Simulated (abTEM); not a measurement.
# High-resolution microscope picture of Ni₃Si along [001]

Ni₃Si (space group Pm3̄m, No. 221), with a = 3.518 Å. Simulated picture (abTEM, multislice) for a parallel beam of 300 keV electrons through 21 Å of crystal, with a spherical aberration of −8.0 µm and a 35 mrad aperture. Underfocus counts as positive. On the right, the intensity at the marked columns in five pictures at separate settings of the focus.

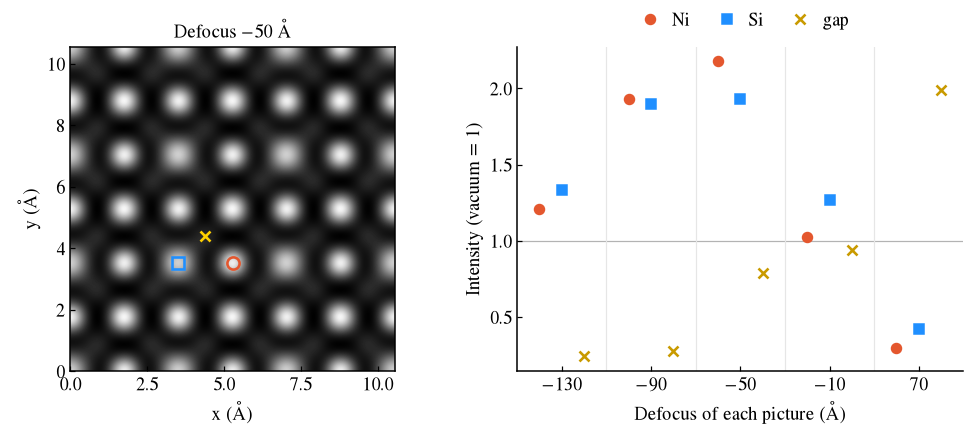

The Ni column is dark at a defocus of 70 Å (0.29 of the vacuum level) and bright at −50 Å (2.18). Whether atoms look dark or bright is a matter of focus, which is why such pictures are read beside a simulation. In the picture shown, the darkest of these places is the gap between the columns (0.79) and the brightest the Ni column (2.18). The structure is taken as given: this run doesn't tell whether it is the form that the compound takes at room conditions.

Run time: 4.3 s on 1 thread of Intel Xeon Platinum 8488C (Sapphire Rapids), shared host (abTEM, HRTEM image, SiNi3).
